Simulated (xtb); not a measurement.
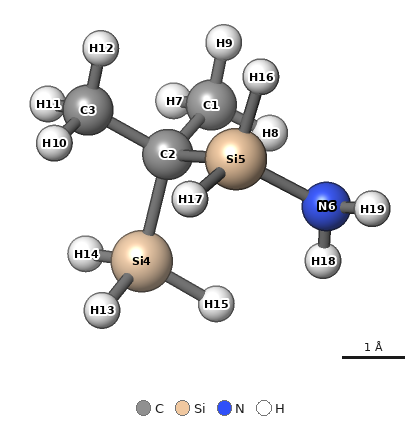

Fig. 1: The structure as given in the input (ball-and-stick view, seen at a tilt; atoms are numbered from 1 in the order of the input). Bond lengths as drawn: C–C 1.53 Å, C–H 1.09 Å, C–Si 1.91 Å, H–N 1.01 Å, H–Si 1.47 Å and N–Si 1.72 Å.

Run report: C$_{3}$H$_{13}$NSi$_{2}$, geometry relaxation (part 1 of 6)

- system: C$_{3}$H$_{13}$NSi$_{2}$
- method: GFN1-xTB (xtb 6.7.1)

The geometry comes from this level: GFN2-xTB.

**Output**
```
* xtb version 6.7.1
   ID    Z sym.   atoms
    1    6 C      1-3
    2   14 Si     4, 5
    3    7 N      6
    4    1 H      7-19

           -------------------------------------------------
          |                Calculation Setup                |
           -------------------------------------------------

          program call               : xtb geom.xyz --gfn 1 --input xtb.inp --ohess vtight
          coordinate file            : geom.xyz
          omp threads                :                     1

           -------------------------------------------------
          |                 G F N 1 - x T B                 |
           -------------------------------------------------

      * Hamiltonian:
        H0-scaling (s, p, d)           1.850000    2.250000    2.000000
        zeta-weighting                 0.000000
      * Dispersion:
        s8                             2.400000
        a1                             0.630000
        a2                             5.000000
        s9                             0.000000
      * Repulsion:
        kExp                           1.500000
        rExp                           1.000000
      * Coulomb:
        alpha                          2.000000
        third order                    atomic
        anisotropic                    false
      * Halogen bond correction:
        rad-scale                      1.300000
        damping                        0.440000

          ...................................................
          :                      SETUP                      :
          :.................................................:
          :  # basis functions                  62          :
          :  # atomic orbitals                  60          :
          :  # shells                           40          :
          :  # electrons                        38          :
          :  # halogen bonds                     0          :
          :  max. iterations                   250          :
          :  Hamiltonian                  GFN1-xTB          :
          :  restarted?                      false          :
          :  GBSA solvation                  false          :
          :  PC potential                    false          :
          :  electronic temp.          300.0000000     K    :
          :  accuracy                    1.0000000          :
          :  -> integral cutoff          0.2500000E+02      :
          :  -> integral neglect         0.1000000E-07      :
          :  -> SCF convergence          0.1000000E-05 Eh   :
          :  -> wf. convergence          0.2000000E-04 e    :
          :  Broyden damping             0.4000000          :
          :  net charge                          0          :
          :  unpaired electrons                  0          :
          ...................................................

 iter      E             dE          RMSdq      gap      omega  full diag
   1    -20.5016205 -0.205016E+02  0.700E+00    5.28       0.0  T
   2    -20.5355008 -0.338803E-01  0.425E+00    5.62       1.0  T
   3    -20.5352613  0.239447E-03  0.611E-01    5.41       1.0  T
   4    -20.5384364 -0.317506E-02  0.177E-01    5.55       1.0  T
   5    -20.5386405 -0.204125E-03  0.206E-02    5.56       1.1  T
   6    -20.5386486 -0.809896E-05  0.611E-03    5.55       3.8  T
   7    -20.5386488 -0.207457E-06  0.256E-03    5.55       9.0  T
   8    -20.5386489 -0.163565E-07  0.414E-04    5.55      55.4  T
   9    -20.5386489 -0.753431E-09  0.129E-04    5.55     177.6  T
  10    -20.5386489 -0.327240E-10  0.136E-05    5.55    1681.3  T

   *** convergence criteria satisfied after 10 iterations ***

         #    Occupation            Energy/Eh            Energy/eV
      -------------------------------------------------------------
         1        2.0000           -0.7440965             -20.2479
       ...           ...                  ...                  ...
        13        2.0000           -0.4688343             -12.7576
        14        2.0000           -0.4653571             -12.6630
        15        2.0000           -0.4617568             -12.5650
        16        2.0000           -0.4573522             -12.4452
        17        2.0000           -0.4337492             -11.8029
        18        2.0000           -0.4227838             -11.5045
        19        2.0000           -0.3989904             -10.8571 (HOMO)
        20                         -0.1950996              -5.3089 (LUMO)
        21                         -0.1921811              -5.2295
        22                         -0.1722145              -4.6862
        23                         -0.1646707              -4.4809
        24                         -0.1428956              -3.8884
       ...                                ...                  ...
        60                          1.7062484              46.4294
      -------------------------------------------------------------
                  HL-Gap            0.2038908 Eh            5.5482 eV
             Fermi-level           -0.2970450 Eh           -8.0830 eV

 SCC (total)                   0 d,  0 h,  0 min,  0.020 sec
 SCC setup                      ...        0 min,  0.000 sec (  0.604%)
 Dispersion                     ...        0 min,  0.000 sec (  0.359%)
 classical contributions        ...        0 min,  0.000 sec (  0.149%)
 integral evaluation            ...        0 min,  0.005 sec ( 23.934%)
 iterations                     ...        0 min,  0.005 sec ( 23.233%)
 molecular gradient             ...        0 min,  0.010 sec ( 50.476%)
 printout                       ...        0 min,  0.000 sec (  1.151%)

         :::::::::::::::::::::::::::::::::::::::::::::::::::::
         ::                     SUMMARY                     ::
         :::::::::::::::::::::::::::::::::::::::::::::::::::::
         :: total energy             -20.305290514845 Eh    ::
         :: gradient norm              0.035511953460 Eh/a0 ::
         :: HOMO-LUMO gap              5.548152089478 eV    ::
         ::.................................................::
         :: SCC energy               -20.538648852136 Eh    ::
         :: -> electrostatic           0.022868177647 Eh    ::
         :: repulsion energy           0.242300729406 Eh    ::
         :: dispersion energy         -0.008942392115 Eh    ::
         :: halogen bond corr.         0.000000000000 Eh    ::
         :: add. restraining           0.000000000000 Eh    ::
         :: total charge               0.000000000000 e     ::
         :::::::::::::::::::::::::::::::::::::::::::::::::::::

      -----------------------------------------------------------
     |                   =====================                   |
     |                        A N C O P T                        |
     |                   =====================                   |
     |               Approximate Normal Coordinate               |
     |                Rational Function Optimizer                |
      -----------------------------------------------------------
      -----------------------------------------------------------
     |                   =====================                   |
     |                        A N C O P T                        |
     |                   =====================                   |
     |               Approximate Normal Coordinate               |
     |                Rational Function Optimizer                |
      -----------------------------------------------------------

          ...................................................
          :                      SETUP                      :
          :.................................................:
          :   optimization level         verytight          :
          :   max. optcycles                   380          :
          :   ANC micro-cycles                  20          :
          :   degrees of freedom                51          :
          :.................................................:
          :   RF solver                   davidson          :
          :   write xtbopt.log                true          :
          :   linear?                        false          :
          :   energy convergence         0.1000000E-06 Eh   :
          :   grad. convergence          0.2000000E-03 Eh/α :
          :   maxmium RF displ.          1.0000000          :
          :   Hlow (freq-cutoff)         0.1000000E-01      :
          :   Hmax (freq-cutoff)         5.0000000          :
          :   S6 in model hess.         20.0000000          :
          ...................................................

generating ANC from exact Hessian ...
Using Lindh-Hessian (1995)
 Shifting diagonal of input Hessian by    9.2340830433498694E-003
 Lowest  eigenvalues of input Hessian
    0.000000    0.000000    0.000000    0.000000    0.000000    0.000000
    0.010000    0.010426    0.011252    0.012968    0.013792    0.015484
    0.016567    0.017494    0.017763    0.020081    0.021550    0.022857
 Highest eigenvalues
    1.104064    1.116945    1.146554    1.197379    1.382268    1.553702

........................................................................
.............................. CYCLE    1 ..............................
........................................................................

 iter      E             dE          RMSdq      gap      omega  full diag
   1    -20.5386489 -0.205386E+02  0.440E-06    5.55       0.0  T
   2    -20.5386489 -0.781597E-13  0.168E-06    5.55   13664.8  T
   3    -20.5386489 -0.461853E-13  0.612E-07    5.55   37507.7  T
     SCC iter.                  ...        0 min,  0.002 sec
     gradient                   ...        0 min,  0.009 sec
 * total energy  :   -20.3052905 Eh     change       -0.1360689E-11 Eh
   gradient norm :     0.0355119 Eh/α   predicted     0.0000000E+00 (-100.00%)
   displ. norm   :     0.2415931 α      lambda       -0.5049472E-02
   maximum displ.:     0.1166582 α      in ANC's #17, #15, #24, ...

........................................................................
.............................. CYCLE    2 ..............................
........................................................................

 iter      E             dE          RMSdq      gap      omega  full diag
   1    -20.5360909 -0.205361E+02  0.469E-02    5.58       0.0  T
   2    -20.5360939 -0.293511E-05  0.245E-02    5.58       1.0  T
   3    -20.5360940 -0.162811E-06  0.666E-03    5.58       3.4  T
   4    -20.5360941 -0.363258E-07  0.123E-03    5.58      18.7  T
   5    -20.5360941 -0.633833E-08  0.383E-04    5.58      60.0  T
   6    -20.5360941 -0.149150E-09  0.674E-05    5.58     340.6  T
   7    -20.5360941 -0.114433E-10  0.166E-05    5.58    1379.7  T
     SCC iter.                  ...        0 min,  0.003 sec
     gradient                   ...        0 min,  0.009 sec
 * total energy  :   -20.3088774 Eh     change       -0.3586926E-02 Eh
   gradient norm :     0.0172610 Eh/α   predicted    -0.2672128E-02 ( -25.50%)
   displ. norm   :     0.1981298 α      lambda       -0.2229608E-02
   maximum displ.:     0.0746220 α      in ANC's #24, #8, #16, ...

........................................................................
.............................. CYCLE    3 ..............................
........................................................................

 iter      E             dE          RMSdq      gap      omega  full diag
   1    -20.5336273 -0.205336E+02  0.310E-02    5.61       0.0  T
   2    -20.5336303 -0.296785E-05  0.186E-02    5.61       1.2  T
   3    -20.5336304 -0.148571E-06  0.435E-03    5.61       5.3  T
   4    -20.5336305 -0.468860E-07  0.152E-03    5.61      15.1  T
   5    -20.5336305 -0.379139E-08  0.352E-04    5.61      65.2  T
   6    -20.5336305 -0.181302E-09  0.835E-05    5.61     274.7  T
   7    -20.5336305 -0.493721E-10  0.300E-05    5.61     764.0  T
     SCC iter.                  ...        0 min,  0.003 sec
     gradient                   ...        0 min,  0.008 sec
 * total energy  :   -20.3101278 Eh     change       -0.1250343E-02 Eh
   gradient norm :     0.0150672 Eh/α   predicted    -0.1158751E-02 (  -7.33%)
   displ. norm   :     0.0585391 α      lambda       -0.3814917E-03
   maximum displ.:     0.0218848 α      in ANC's #8, #42, #5, ...

........................................................................
.............................. CYCLE    4 ..............................
........................................................................

 iter      E             dE          RMSdq      gap      omega  full diag
   1    -20.5357704 -0.205358E+02  0.130E-02    5.61       0.0  T
   2    -20.5357706 -0.164095E-06  0.705E-03    5.61       3.3  T
   3    -20.5357706 -0.219494E-07  0.110E-03    5.61      20.9  T
   4    -20.5357706 -0.191628E-08  0.269E-04    5.61      85.3  T
   5    -20.5357706 -0.208690E-09  0.473E-05    5.61     485.4  T
   6    -20.5357706 -0.163425E-10  0.117E-05    5.61    1961.5  T
     SCC iter.                  ...        0 min,  0.003 sec
     gradient                   ...        0 min,  0.009 sec
 * total energy  :   -20.3104180 Eh     change       -0.2901682E-03 Eh
   gradient norm :     0.0090795 Eh/α   predicted    -0.1914296E-03 ( -34.03%)
   displ. norm   :     0.0808577 α      lambda       -0.3471361E-03
   maximum displ.:     0.0295652 α      in ANC's #42, #15, #8, ...

........................................................................
.............................. CYCLE    5 ..............................
........................................................................

 iter      E             dE          RMSdq      gap      omega  full diag
   1    -20.5382279 -0.205382E+02  0.135E-02    5.61       0.0  T
   2    -20.5382283 -0.454871E-06  0.759E-03    5.61       3.0  T
   3    -20.5382284 -0.255606E-07  0.180E-03    5.61      12.8  T
   4    -20.5382284 -0.176634E-07  0.593E-04    5.61      38.7  T
   5    -20.5382284 -0.106817E-08  0.154E-04    5.61     148.8  T
   6    -20.5382284 -0.114838E-09  0.345E-05    5.61     664.4  T
     SCC iter.                  ...        0 min,  0.003 sec
     gradient                   ...        0 min,  0.009 sec
 * total energy  :   -20.3106333 Eh     change       -0.2153211E-03 Eh
   gradient norm :     0.0040935 Eh/α   predicted    -0.1747206E-03 ( -18.86%)
   displ. norm   :     0.0387778 α      lambda       -0.6870901E-04
   maximum displ.:     0.0149749 α      in ANC's #15, #42, #29, ...

........................................................................
.............................. CYCLE    6 ..............................
........................................................................
```

The xtb run behind this (19 atoms in its input) took 2.4 s of wall time on one thread of AMD EPYC 9R14 (Zen 4). Launch command: `xtb geom.xyz --gfn 1 --input xtb.inp --ohess vtight > xtb.out`. The host was shared with other jobs.
